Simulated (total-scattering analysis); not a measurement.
# S(Q) of amorphous Co₅₀Al₅₀

Amorphous Co₅₀Al₅₀ at 300 K, in a periodic box of 600 atoms; classical molecular dynamics, EAM Co-Al potential (Vailhe and Farkas, J. Mater. Res. 12, 2559 (1997)). The density is 5.54 g/cm³. All curves are averages over 8.0 ps. How it was made: 600 atoms placed at random at 4.53 g/cm³, melted at 2390 K for 8 ps, cooled at 100 K/ps. So fast a quench leaves no time for crystals.

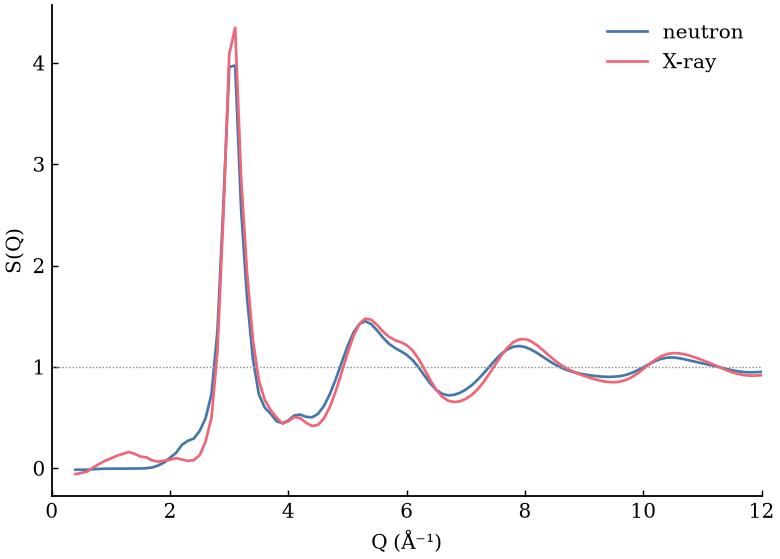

The X-ray curve is highest at Q = 3.06 Å⁻¹ (S ≈ 4.5), the neutron curve at 3.05 Å⁻¹ (S ≈ 4.3). The two differ because they weigh the pairs of atoms differently: Co–Co counts for 46 % with X-rays (at Q = 0, by the numbers of electrons) and 18 % with neutrons, Al–Al for 11 % and 34 %. S(Q) may fall below zero in this (Faber–Ziman) form, because a smooth part from the difference between the atoms, ⟨f²⟩ − ⟨f⟩², is taken off first.

| pair | share for X-rays at Q = 0 (%) | share for neutrons (%) |
| --- | --- | --- |
| Al–Co | 43.9 | 48.7 |
| Co–Co | 45.6 | 17.6 |
| Al–Al | 10.6 | 33.7 |

Values given without a source come from calculations.

Cost of the run (LAMMPS, dynamics of 22045 steps in all, AlCo, 600 atoms): 18 s of wall time on 1 thread of Intel Xeon Platinum 8488C (Sapphire Rapids), shared host.
